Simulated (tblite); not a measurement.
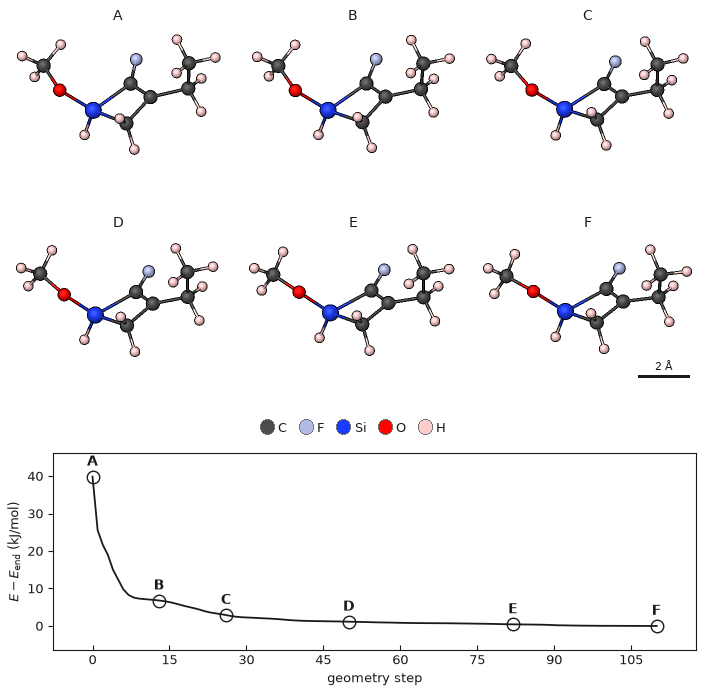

Frames of a relaxation of C6H11FOSi, marked on the history of the run. The picture is a ball-and-stick view, seen at a tilt.

All numbers below come from GFN2-xTB geometry optimisation, gas phase (tblite). 

What happens along the run?

Answer. After 110 geometry steps the energy has fallen by 39.8 kJ/mol. An H atom moves most after the best rigid fit: 0.71 Å. By element the largest moves are H 0.71 Å, F 0.56 Å, C 0.32 Å, O 0.31 Å, Si 0.29 Å. Among the contacts that change: C–C 1.589 → 1.488 Å, O–Si 1.666 → 1.615 Å, C–Si 1.864 → 1.913 Å, C–C 1.556 → 1.514 Å. Bond angles that change, for instance: Si–O–C 118.3° → 129.7°, O–Si–C 117.4° → 110.7°, F–C–Si 131.9° → 138.3°. Among other motions, torsion angles change about O–Si by about 25°. The run took 1.5 s on 1 thread of Arm Neoverse N1, with other jobs on the host. From step 0 to 13: the F atom moves most (0.20 Å), energy −33.1 kJ/mol. From step 13 to 26: the F atom moves most (0.25 Å), energy −3.88 kJ/mol. From step 26 to 50: the F atom moves most (0.21 Å), energy −1.78 kJ/mol. From step 50 to 82: an H atom moves most (0.24 Å), energy −0.70 kJ/mol. From step 82 to 110: an H atom moves most (0.21 Å), energy −0.43 kJ/mol.

```csv
step,"E − E(0), kJ/mol"
0,0.00
1,-14.32
2,-18.18
3,-20.92
4,-24.88
5,-27.47
6,-30.07
7,-31.55
8,-32.26
9,-32.54
10,-32.68
15,-33.48
21,-35.55
26,-36.94
31,-37.64
36,-38.01
42,-38.51
47,-38.63
52,-38.77
57,-38.92
63,-39.07
68,-39.12
73,-39.20
78,-39.30
84,-39.45
89,-39.57
94,-39.74
99,-39.81
105,-39.83
110,-39.84
```
